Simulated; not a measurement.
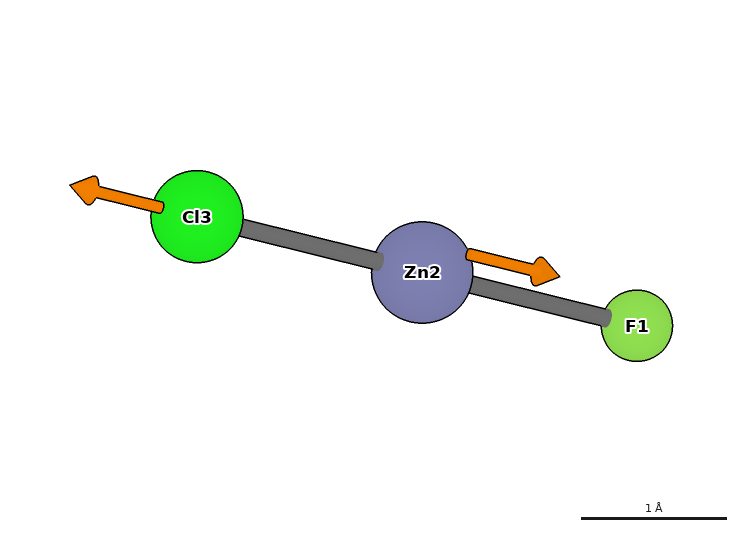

Arrows show the forces on the atoms, 0.1 Å of arrow for 1 eV/Å; forces under a tenth of the largest aren't drawn. Level of theory: PBE0-D4/def2-TZVP.

> Which bond do the forces act along most?

Zn2–Cl3, now 1.824 Å: the forces push its atoms apart, so a first step downhill lengthens it.

List the force components in the frame of the picture (x right, y up, z towards the viewer), in eV/Å.

```json
{"atom": "F1", "Fx": "0.00", "Fy": "0.00", "Fz": "0.00"}
{"atom": "Zn2", "Fx": "6.38", "Fy": "−1.58", "Fz": "−3.57"}
{"atom": "Cl3", "Fx": "−6.38", "Fy": "1.58", "Fz": "3.58"}
```

Timing: the run behind this (3 atoms in its input) took 5.5 s on 2 threads (processor not recorded). The program was a development build.
